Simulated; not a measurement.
C3H7F (SMILES CCCF)

```yaml
atoms:
  - { symbol: C, position_ang: [0.1731, 1.2898, -2.3317] }
  - { symbol: C, position_ang: [-0.7563, 0.5814, -1.3479] }
  - { symbol: C, position_ang: [-1.4954, -0.5901, -1.9666] }
  - { symbol: F, position_ang: [-0.5948, -1.5346, -2.4339] }
  - { symbol: H, position_ang: [-0.3916, 1.7159, -3.1779] }
  - { symbol: H, position_ang: [0.7234, 2.1103, -1.8462] }
  - { symbol: H, position_ang: [0.9073, 0.5810, -2.7432] }
  - { symbol: H, position_ang: [-1.5096, 1.2834, -0.9482] }
  - { symbol: H, position_ang: [-0.1814, 0.2135, -0.4804] }
  - { symbol: H, position_ang: [-2.1553, -1.0800, -1.2291] }
  - { symbol: H, position_ang: [-2.1141, -0.2593, -2.8214] }
```

Geometry: B3LYP-D3(BJ)/def2-SVP.

Computed with an electronic-structure code, isolated molecule in a Gaussian basis; Kohn-Sham density functional theory, functional PBE0.

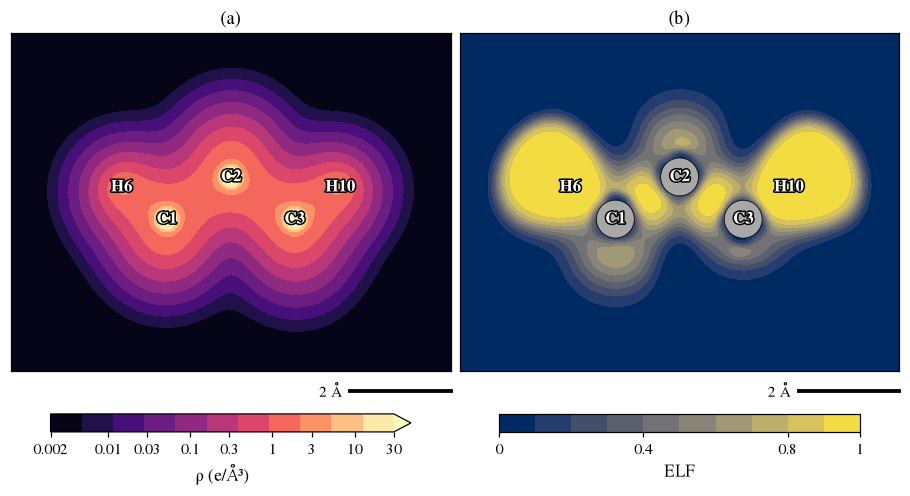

Figure 1. (a) total electron density; (b) electron localisation function on the plane of atoms C1, C2 and C3. Grey discs cover the atomic cores in the ELF map.

Question: Describe what can be read from this map.

Answer:
- The plane passes through C and H nuclei.
- C–C (1.52 Å): ρ at the midpoint is about 1.7 e/Å³; the ELF peaks at about 0.95 between the atoms (a covalent bond).
- C–H (1.10 Å): the density is about 1.9 e/Å³ at the midpoint; the ELF climbs to about 1 towards the hydrogen, as it does in any bond to H: a covalent bond by its length.

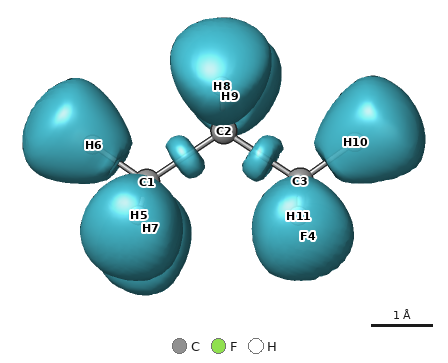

Figure 2. Isosurface of the ELF at 0.85 (cyan), seen across its widest extent. Core shells and regions of very low density are left out.

Question: Where are the electrons localised?

Answer: At this value the surface marks out two regions between bonded C–C atoms (shared pairs), seven regions around hydrogen nuclei and one region wrapped around F (its lone pairs, merged into a ring or cap). Along the contacts the grid gives the following. C–F (1.39 Å): the ELF peaks at about 0.85 between the atoms (a polar covalent bond).

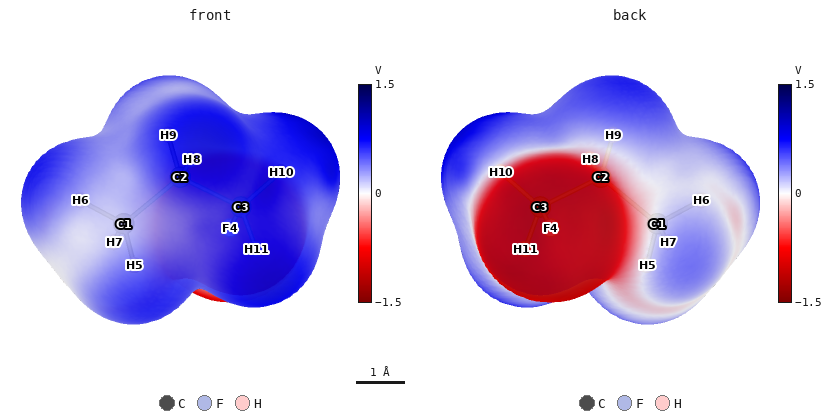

Figure 3. The electrostatic potential painted on the density surface at 0.002 e/bohr³, seen from the front and from behind; the colour scale runs from red (negative) to blue (positive).

Question: Describe the electrostatic potential map.

Answer: The most negative region (about −1.1 V) lies over F4, the most positive (about +0.9 V) over H8, H10 and H11.

Timing: the run behind this (11 atoms in its input) took 6.3 s of wall time on one thread of Intel Xeon Platinum 8581C (Emerald Rapids). Launch command: `dft run input.yaml --threads 1 --pin off --max-ram 2610MiB --events-out events.jsonl --progress --plain --runs-dir runs`. The host was shared with other jobs. The program was a development build.
